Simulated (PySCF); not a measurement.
Geometry relaxation, with input and output: ZnNH2Cl

- system: ZnNH2Cl
- method: HF/jorge-DZP-DKH, RHF, sfX2C (PySCF 2.14.0)

The atoms were displaced at random from an optimised geometry. Figures and captions count atoms from 1; the log counts them from 0 in places.

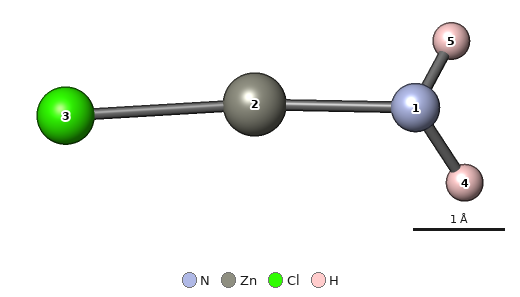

Figure 1. The structure as given in the input (ball-and-stick view, seen at a tilt; atoms are numbered from 1 in the order of the input). Sticks mark near contacts.

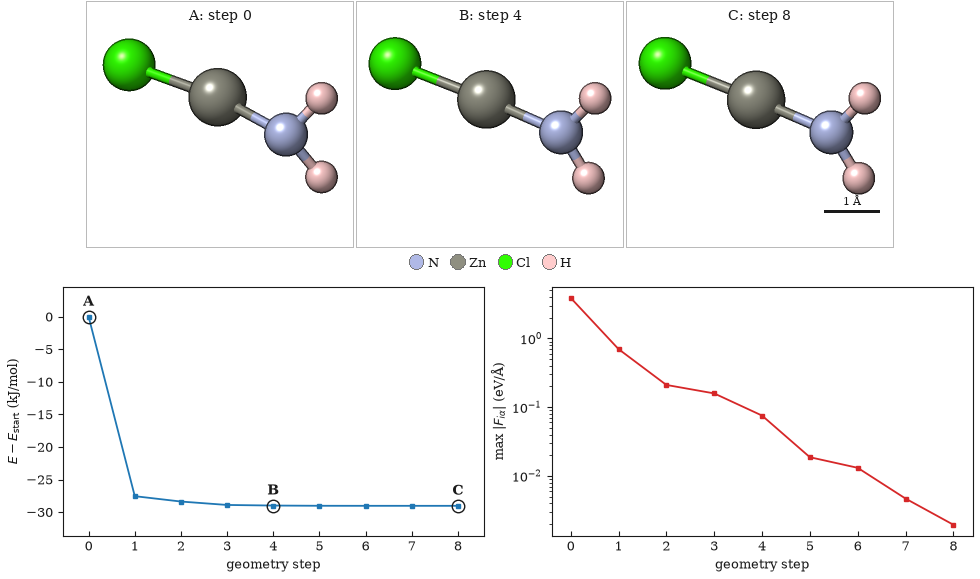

Figure 2. Frames of the relaxation (ball-and-stick view, seen at a tilt) above the curves, on which the letters mark them (steps are counted from 0).

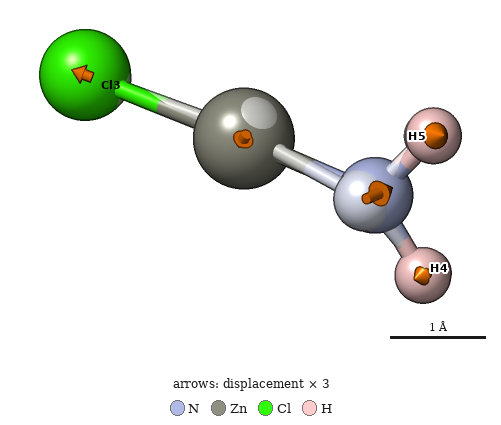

Figure 3. Start (faint) and end (solid) with the displacements as orange arrows, magnified 3 times (ball-and-stick view, seen at a tilt). The two geometries are laid on each other by the best rigid fit. The energy falls by 29.0 kJ/mol in 8 geometry steps. The largest force component goes from 3.9 to 0.0019 eV/Å. The largest move after the best rigid fit is that of N1, 0.16 Å. By element the largest moves are N 0.16 Å, H 0.15 Å, Zn 0.09 Å, Cl 0.08 Å. Among the contacts that change: N1–H4 1.086 → 1.007 Å, N1–H5 0.963 → 1.007 Å, N1–Zn2 1.782 → 1.815 Å, Zn2–Cl3 2.094 → 2.121 Å. Among the angles that change: Zn2–N1–H5 111.0° → 122.3°, H4–N1–H5 100.2° → 108.8°, N1–Zn2–Cl3 172.7° → 177.5°. (Atoms are counted from 1 in the order of the input.)

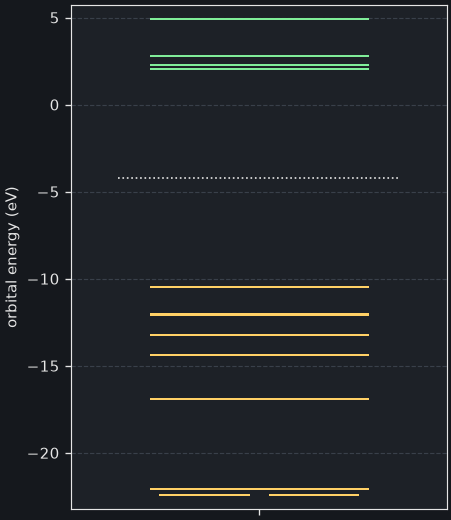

Figure 4. Orbital energies near the frontier; the dotted line parts filled from empty levels, and levels within 0.02 eV of each other stand side by side. Highest filled −10.45 eV, lowest empty 2.05 eV, 12.50 eV apart.

The input and output of the run follow.

Input (job.py):
```python
from pyscf import gto, scf
from pyscf.geomopt.geometric_solver import kernel as optimise

molecule = gto.M(
    atom='mol.xyz',
    max_memory=1860,
    charge=0,
    verbose=3,
    basis='jorge-dzp-dkh',
)

myscf = scf.RHF(molecule)
myscf = myscf.sfx2c1e()
myscf.max_cycle = 100
converged, mol_eq = optimise(myscf, maxsteps=100)
print('converged:', converged)
print(mol_eq.tostring())

myscf.reset(mol_eq)
molecule = mol_eq
myscf.kernel()
e_tot = myscf.e_tot
print('Final energy', e_tot)
```

File mol.xyz:
```
5

N     -0.368246     0.780628    -0.341747
Zn     0.654097    -0.501158     0.357184
Cl     2.010462    -1.977673     0.962297
H     -1.098792     0.515319    -1.100352
H     -0.947016     1.163790     0.325612
```

Run as:
```bash
OMP_NUM_THREADS=1 python job.py
```

The program's output:
```
#|     Arguments passed to driver run_optimizer():      |#
customengine              <pyscf.geomopt.geometric_solver.PySCFEngine object>
maxiter                   100
----------------------------------------------------------
Custom engine selected.
Bonds will be generated from interatomic distances less than 1.20 times sum of covalent radii
15 internal coordinates being used (instead of 15 Cartesians)
Internal coordinate system (atoms numbered from 1):
Distance 1-2
Distance 1-4
Distance 1-5
Distance 2-3
Angle 2-1-4
Angle 2-1-5
Angle 4-1-5
LinearAngleX 1-2-3
LinearAngleY 1-2-3
Translation-X 1-5
Translation-Y 1-5
Translation-Z 1-5
Rotation-A 1-5
Rotation-B 1-5
Rotation-C 1-5
<class 'geometric.internal.Distance'> : 4
<class 'geometric.internal.Angle'> : 3
<class 'geometric.internal.LinearAngle'> : 2
<class 'geometric.internal.TranslationX'> : 1
<class 'geometric.internal.TranslationY'> : 1
<class 'geometric.internal.TranslationZ'> : 1
<class 'geometric.internal.RotationA'> : 1
<class 'geometric.internal.RotationB'> : 1
<class 'geometric.internal.RotationC'> : 1
> ===== Optimization Info: ====
> Job type: Energy minimization
> Maximum number of optimization cycles: 100
> Initial / maximum trust radius (Angstrom): 0.100 / 0.300
> Convergence Criteria:
> Will converge when all 5 criteria are reached:
>  |Delta-E| < 1.00e-06
>  RMS-Grad  < 3.00e-04
>  Max-Grad  < 4.50e-04
>  RMS-Disp  < 1.20e-03
>  Max-Disp  < 1.80e-03
> === End Optimization Info ===

Geometry optimization cycle 1
Cartesian coordinates (Angstrom)
 Atom        New coordinates             dX        dY        dZ
   N  -0.368246   0.780628  -0.341747    0.000000  0.000000  0.000000
  Zn   0.654097  -0.501158   0.357184    0.000000  0.000000  0.000000
  Cl   2.010462  -1.977673   0.962297    0.000000  0.000000  0.000000
   H  -1.098792   0.515319  -1.100352    0.000000  0.000000  0.000000
   H  -0.947016   1.163790   0.325612    0.000000  0.000000  0.000000

WARN: Mole.unit (angstrom) is changed to Bohr

converged SCF energy = -2310.70598245254
--------------- sfX2C1eRHF_Scanner gradients ---------------
         x                y                z
0 N     0.0331522897     0.0198912603     0.0758593676
1 Zn    -0.0114208745     0.0134465349     0.0009729283
2 Cl    -0.0055212630     0.0060859071    -0.0044219930
3 H    -0.0444511406    -0.0094989608    -0.0329463283
4 H     0.0282409884    -0.0299247415    -0.0394639746
----------------------------------------------
cycle 1: E = -2310.70598245  dE = -2310.71  norm(grad) = 0.118536
Step    0 : Gradient = 5.301e-02/8.514e-02 (rms/max) Energy = -2310.7059824525
Hessian Eigenvalues: 5.00000e-02 5.00000e-02 5.00000e-02 ... 2.75604e-01 3.52697e-01 5.48566e-01

Geometry optimization cycle 2
Cartesian coordinates (Angstrom)
 Atom        New coordinates             dX        dY        dZ
   N  -0.439389   0.745193  -0.336311   -0.071143 -0.035435  0.005436
  Zn   0.657587  -0.553182   0.343236    0.003490 -0.052024 -0.013948
  Cl   2.062911  -2.002562   0.967398    0.052449 -0.024889  0.005101
   H  -1.041304   0.513474  -1.104629    0.057488 -0.001845 -0.004277
   H  -0.989300   1.277982   0.333299   -0.042284  0.114192  0.007687
converged SCF energy = -2310.71647374696
--------------- sfX2C1eRHF_Scanner gradients ---------------
         x                y                z
0 N     0.0004933383    -0.0019767168    -0.0136351723
1 Zn     0.0016641585    -0.0030631359     0.0045431092
2 Cl    -0.0014245924     0.0017173812    -0.0017318183
3 H     0.0030010095     0.0007939383     0.0044292735
4 H    -0.0037339138     0.0025285332     0.0063946079
----------------------------------------------
cycle 2: E = -2310.71647375  dE = -0.0104913  norm(grad) = 0.0179254
Step    1 : Displace = 7.857e-02/1.219e-01 (rms/max) Trust = 1.000e-01 (=) Grad = 8.016e-03/1.379e-02 (rms/max) E (change) = -2310.7164737470 (-1.049e-02) Quality = 0.976
Hessian Eigenvalues: 4.99991e-02 5.00000e-02 5.00000e-02 ... 2.78834e-01 3.72843e-01 5.87943e-01

Geometry optimization cycle 3
Cartesian coordinates (Angstrom)
 Atom        New coordinates             dX        dY        dZ
   N  -0.451313   0.733608  -0.322837   -0.011924 -0.011585  0.013473
  Zn   0.658547  -0.559671   0.337017    0.000959 -0.006488 -0.006219
  Cl   2.072004  -2.004391   0.972336    0.009093 -0.001830  0.004938
   H  -1.041959   0.520932  -1.113190   -0.000655  0.007457 -0.008561
   H  -0.986773   1.290428   0.329668    0.002526  0.012446 -0.003631
converged SCF energy = -2310.71678757405
--------------- sfX2C1eRHF_Scanner gradients ---------------
         x                y                z
0 N     0.0008762191     0.0016283972    -0.0040994830
1 Zn     0.0008323576    -0.0019895955     0.0029985955
2 Cl    -0.0002812679     0.0005285686    -0.0009326495
3 H    -0.0004764356    -0.0009118177    -0.0010010090
4 H    -0.0009508732     0.0007444474     0.0030345460
----------------------------------------------
cycle 3: E = -2310.71678757  dE = -0.000313827  norm(grad) = 0.00691547
Step    2 : Displace = 1.379e-02/2.133e-02 (rms/max) Trust = 1.414e-01 (+) Grad = 3.093e-03/4.497e-03 (rms/max) E (change) = -2310.7167875741 (-3.138e-04) Quality = 1.446
Hessian Eigenvalues: 4.99591e-02 5.00000e-02 5.00000e-02 ... 2.72631e-01 4.53246e-01 5.95913e-01

Geometry optimization cycle 4
Cartesian coordinates (Angstrom)
 Atom        New coordinates             dX        dY        dZ
   N  -0.471939   0.709663  -0.303136   -0.020626 -0.023946  0.019701
  Zn   0.659501  -0.570412   0.322973    0.000954 -0.010742 -0.014044
  Cl   2.083319  -2.003678   0.980597    0.011315  0.000713  0.008261
   H  -1.037916   0.536752  -1.118319    0.004043  0.015820 -0.005129
   H  -0.982460   1.308582   0.320879    0.004313  0.018154 -0.008789
converged SCF energy = -2310.71698731924
--------------- sfX2C1eRHF_Scanner gradients ---------------
         x                y                z
0 N    -0.0017918313     0.0030851785     0.0011243961
1 Zn    -0.0007760071    -0.0001088415     0.0003167625
2 Cl     0.0009121844    -0.0006815740     0.0000983232
3 H     0.0002175691    -0.0006345368    -0.0001716759
4 H     0.0014380849    -0.0016602262    -0.0013678059
----------------------------------------------
cycle 4: E = -2310.71698732  dE = -0.000199745  norm(grad) = 0.00481546
Step    3 : Displace = 2.286e-02/3.716e-02 (rms/max) Trust = 2.000e-01 (+) Grad = 2.154e-03/3.741e-03 (rms/max) E (change) = -2310.7169873192 (-1.997e-04) Quality = 1.133
Hessian Eigenvalues: 4.97882e-02 5.00000e-02 5.00000e-02 ... 2.70862e-01 4.73476e-01 6.44981e-01

Geometry optimization cycle 5
Cartesian coordinates (Angstrom)
 Atom        New coordinates             dX        dY        dZ
   N  -0.480041   0.697638  -0.296971   -0.008102 -0.012025  0.006166
  Zn   0.661215  -0.574704   0.317718    0.001714 -0.004292 -0.005255
  Cl   2.085947  -2.001351   0.984056    0.002627  0.002328  0.003459
   H  -1.037364   0.544581  -1.122269    0.000552  0.007829 -0.003950
   H  -0.979252   1.314742   0.320460    0.003208  0.006159 -0.000420
converged SCF energy = -2310.71702198055
--------------- sfX2C1eRHF_Scanner gradients ---------------
         x                y                z
0 N    -0.0003202468     0.0014685207     0.0012799817
1 Zn    -0.0007704024     0.0001151562    -0.0001966229
2 Cl     0.0006597083    -0.0004590231     0.0001428184
3 H    -0.0001057354    -0.0005513376    -0.0006178261
4 H     0.0005366762    -0.0005733162    -0.0006083511
----------------------------------------------
cycle 5: E = -2310.71702198  dE = -3.46613e-05  norm(grad) = 0.00262543
Step    4 : Displace = 9.455e-03/1.569e-02 (rms/max) Trust = 2.828e-01 (+) Grad = 1.174e-03/1.974e-03 (rms/max) E (change) = -2310.7170219806 (-3.466e-05) Quality = 1.385
Hessian Eigenvalues: 4.38524e-02 5.00000e-02 5.00000e-02 ... 2.74289e-01 4.98087e-01 5.75900e-01

Geometry optimization cycle 6
Cartesian coordinates (Angstrom)
 Atom        New coordinates             dX        dY        dZ
   N  -0.485247   0.688978  -0.294517   -0.005206 -0.008660  0.002454
  Zn   0.664041  -0.576784   0.313673    0.002826 -0.002080 -0.004045
  Cl   2.086287  -1.999153   0.987331    0.000341  0.002198  0.003274
   H  -1.038351   0.551667  -1.124434   -0.000988  0.007086 -0.002165
   H  -0.976225   1.316198   0.320941    0.003027  0.001456  0.000481
converged SCF energy = -2310.71703534503
--------------- sfX2C1eRHF_Scanner gradients ---------------
         x                y                z
0 N     0.0003015854     0.0000596835     0.0003637920
1 Zn    -0.0003266263    -0.0000207790    -0.0001961752
2 Cl     0.0001643207    -0.0000406130     0.0000181793
3 H     0.0000056414    -0.0001485487    -0.0000891995
4 H    -0.0001449212     0.0001502572    -0.0000965966
----------------------------------------------
cycle 6: E = -2310.71703535  dE = -1.33645e-05  norm(grad) = 0.000695994
Step    5 : Displace = 6.627e-03/1.035e-02 (rms/max) Trust = 3.000e-01 (+) Grad = 3.113e-04/4.763e-04 (rms/max) E (change) = -2310.7170353450 (-1.336e-05) Quality = 1.201
Hessian Eigenvalues: 4.25558e-02 5.00000e-02 5.00000e-02 ... 2.74409e-01 4.94865e-01 6.06102e-01

Geometry optimization cycle 7
Cartesian coordinates (Angstrom)
 Atom        New coordinates             dX        dY        dZ
   N  -0.486218   0.687214  -0.295045   -0.000971 -0.001764 -0.000529
  Zn   0.665677  -0.576414   0.312429    0.001636  0.000371 -0.001245
  Cl   2.085610  -1.998668   0.988775   -0.000678  0.000485  0.001444
   H  -1.039652   0.553951  -1.125181   -0.001300  0.002284 -0.000748
   H  -0.974912   1.314822   0.322017    0.001313 -0.001376  0.001077
converged SCF energy = -2310.71703760724
--------------- sfX2C1eRHF_Scanner gradients ---------------
         x                y                z
0 N     0.0002549369    -0.0001503946     0.0000559930
1 Zn    -0.0000649995    -0.0001024117    -0.0000415348
2 Cl    -0.0000214397     0.0000889185    -0.0000436814
3 H     0.0000031418    -0.0000163757     0.0000149548
4 H    -0.0001716395     0.0001802635     0.0000142683
----------------------------------------------
cycle 7: E = -2310.71703761  dE = -2.26221e-06  norm(grad) = 0.000424405
Step    6 : Displace = 2.171e-03/2.683e-03 (rms/max) Trust = 3.000e-01 (=) Grad = 1.898e-04/3.012e-04 (rms/max) E (change) = -2310.7170376072 (-2.262e-06) Quality = 1.350
Hessian Eigenvalues: 4.35733e-02 5.00000e-02 5.00000e-02 ... 2.70417e-01 4.93740e-01 6.05615e-01

Geometry optimization cycle 8
Cartesian coordinates (Angstrom)
 Atom        New coordinates             dX        dY        dZ
   N  -0.486270   0.687118  -0.295968   -0.000052 -0.000096 -0.000923
  Zn   0.666867  -0.575531   0.311620    0.001190  0.000882 -0.000809
  Cl   2.084896  -1.998742   0.989782   -0.000714 -0.000074  0.001007
   H  -1.040765   0.554871  -1.125488   -0.001113  0.000920 -0.000306
   H  -0.974224   1.313191   0.323048    0.000688 -0.001631  0.001031
converged SCF energy = -2310.7170383306
--------------- sfX2C1eRHF_Scanner gradients ---------------
         x                y                z
0 N     0.0000756662    -0.0000910000    -0.0000457731
1 Zn     0.0000328589    -0.0000711902     0.0000474408
2 Cl    -0.0000556587     0.0000775874    -0.0000455230
3 H     0.0000013847     0.0000305221     0.0000330867
4 H    -0.0000542512     0.0000540808     0.0000107686
----------------------------------------------
cycle 8: E = -2310.71703833  dE = -7.23358e-07  norm(grad) = 0.00020905
Step    7 : Displace = 1.517e-03/1.964e-03 (rms/max) Trust = 3.000e-01 (=) Grad = 9.349e-05/1.269e-04 (rms/max) E (change) = -2310.7170383306 (-7.234e-07) Quality = 1.196
Hessian Eigenvalues: 4.50497e-02 4.99999e-02 5.00000e-02 ... 2.70817e-01 4.96050e-01 5.88199e-01

Geometry optimization cycle 9
Cartesian coordinates (Angstrom)
 Atom        New coordinates             dX        dY        dZ
   N  -0.486087   0.687489  -0.296320    0.000183  0.000371 -0.000352
  Zn   0.667239  -0.575096   0.311279    0.000372  0.000436 -0.000341
  Cl   2.084640  -1.998949   0.990093   -0.000256 -0.000207  0.000312
   H  -1.041082   0.554828  -1.125461   -0.000317 -0.000043  0.000027
   H  -0.974205   1.312634   0.323403    0.000019 -0.000556  0.000355
converged SCF energy = -2310.71703843213
--------------- sfX2C1eRHF_Scanner gradients ---------------
         x                y                z
0 N     0.0000086009    -0.0000255301    -0.0000264643
1 Zn     0.0000114494    -0.0000181334     0.0000378368
2 Cl    -0.0000190389     0.0000264270    -0.0000210682
3 H    -0.0000013079     0.0000199587     0.0000131304
4 H     0.0000002964    -0.0000027221    -0.0000034347
----------------------------------------------
cycle 9: E = -2310.71703843  dE = -1.01533e-07  norm(grad) = 7.35809e-05
Step    8 : Displace = 5.429e-04/6.676e-04 (rms/max) Trust = 3.000e-01 (=) Grad = 3.291e-05/4.349e-05 (rms/max) E (change) = -2310.7170384321 (-1.015e-07) Quality = 1.295
Hessian Eigenvalues: 4.50497e-02 4.99999e-02 5.00000e-02 ... 2.70817e-01 4.96050e-01 5.88199e-01
Converged! =D

converged: True
N          -0.48608738        0.68748885       -0.29632016
Zn          0.66723909       -0.57509571        0.31127876
Cl          2.08464015       -1.99894939        0.99009346
H          -1.04108177        0.55482783       -1.12546091
H          -0.97420508        1.31263442        0.32340285
converged SCF energy = -2310.71703843216
Final energy -2310.717038432163
```

Trajectory as extended XYZ (Å, eV, eV/Å), 9 frames, from step=0 to step=8:
```
5
Properties=species:S:1:pos:R:3:forces:R:3 step=0 energy=-62877.51299
N    -0.3682    0.7806   -0.3417   -1.7048  -1.0229  -3.9008
Zn    0.6541   -0.5012    0.3572    0.5873  -0.6914  -0.0500
Cl    2.0105   -1.9777    0.9623    0.2839  -0.3130   0.2274
H    -1.0988    0.5153   -1.1004    2.2858   0.4885   1.6942
H    -0.9470    1.1638    0.3256   -1.4522   1.5388   2.0293
5
Properties=species:S:1:pos:R:3:forces:R:3 step=1 energy=-62877.79847
N    -0.4394    0.7452   -0.3363   -0.0254   0.1016   0.7011
Zn    0.6576   -0.5532    0.3432   -0.0856   0.1575  -0.2336
Cl    2.0629   -2.0026    0.9674    0.0733  -0.0883   0.0891
H    -1.0413    0.5135   -1.1046   -0.1543  -0.0408  -0.2278
H    -0.9893    1.2780    0.3333    0.1920  -0.1300  -0.3288
5
Properties=species:S:1:pos:R:3:forces:R:3 step=2 energy=-62877.80701
N    -0.4513    0.7336   -0.3228   -0.0451  -0.0837   0.2108
Zn    0.6585   -0.5597    0.3370   -0.0428   0.1023  -0.1542
Cl    2.0720   -2.0044    0.9723    0.0145  -0.0272   0.0480
H    -1.0420    0.5209   -1.1132    0.0245   0.0469   0.0515
H    -0.9868    1.2904    0.3297    0.0489  -0.0383  -0.1560
5
Properties=species:S:1:pos:R:3:forces:R:3 step=3 energy=-62877.81245
N    -0.4719    0.7097   -0.3031    0.0921  -0.1586  -0.0578
Zn    0.6595   -0.5704    0.3230    0.0399   0.0056  -0.0163
Cl    2.0833   -2.0037    0.9806   -0.0469   0.0350  -0.0051
H    -1.0379    0.5368   -1.1183   -0.0112   0.0326   0.0088
H    -0.9825    1.3086    0.3209   -0.0739   0.0854   0.0703
5
Properties=species:S:1:pos:R:3:forces:R:3 step=4 energy=-62877.81339
N    -0.4800    0.6976   -0.2970    0.0165  -0.0755  -0.0658
Zn    0.6612   -0.5747    0.3177    0.0396  -0.0059   0.0101
Cl    2.0859   -2.0014    0.9841   -0.0339   0.0236  -0.0073
H    -1.0374    0.5446   -1.1223    0.0054   0.0284   0.0318
H    -0.9793    1.3147    0.3205   -0.0276   0.0295   0.0313
5
Properties=species:S:1:pos:R:3:forces:R:3 step=5 energy=-62877.81375
N    -0.4852    0.6890   -0.2945   -0.0155  -0.0031  -0.0187
Zn    0.6640   -0.5768    0.3137    0.0168   0.0011   0.0101
Cl    2.0863   -1.9992    0.9873   -0.0084   0.0021  -0.0009
H    -1.0384    0.5517   -1.1244   -0.0003   0.0076   0.0046
H    -0.9762    1.3162    0.3209    0.0075  -0.0077   0.0050
5
Properties=species:S:1:pos:R:3:forces:R:3 step=6 energy=-62877.81382
N    -0.4862    0.6872   -0.2950   -0.0131   0.0077  -0.0029
Zn    0.6657   -0.5764    0.3124    0.0033   0.0053   0.0021
Cl    2.0856   -1.9987    0.9888    0.0011  -0.0046   0.0022
H    -1.0397    0.5540   -1.1252   -0.0002   0.0008  -0.0008
H    -0.9749    1.3148    0.3220    0.0088  -0.0093  -0.0007
5
Properties=species:S:1:pos:R:3:forces:R:3 step=7 energy=-62877.81384
N    -0.4863    0.6871   -0.2960   -0.0039   0.0047   0.0024
Zn    0.6669   -0.5755    0.3116   -0.0017   0.0037  -0.0024
Cl    2.0849   -1.9987    0.9898    0.0029  -0.0040   0.0023
H    -1.0408    0.5549   -1.1255   -0.0001  -0.0016  -0.0017
H    -0.9742    1.3132    0.3230    0.0028  -0.0028  -0.0006
5
Properties=species:S:1:pos:R:3:forces:R:3 step=8 energy=-62877.81384
N    -0.4861    0.6875   -0.2963   -0.0004   0.0013   0.0014
Zn    0.6672   -0.5751    0.3113   -0.0006   0.0009  -0.0019
Cl    2.0846   -1.9989    0.9901    0.0010  -0.0014   0.0011
H    -1.0411    0.5548   -1.1255    0.0001  -0.0010  -0.0007
H    -0.9742    1.3126    0.3234    0.0000   0.0001   0.0002
```

Key numbers:

| quantity | value |
| --- | --- |
| outcome | converged |
| total energy | −2310.717038 hartree |
| basis functions | 92 |
| HOMO | −10.45 eV |
| LUMO | 2.05 eV |
| dipole moment | 2.70 D |
| hardware | 1 thread of Arm Neoverse V1, 24 GiB of memory available, shared host |
| wall time | 63 s |
| peak memory | 0.23 GiB |
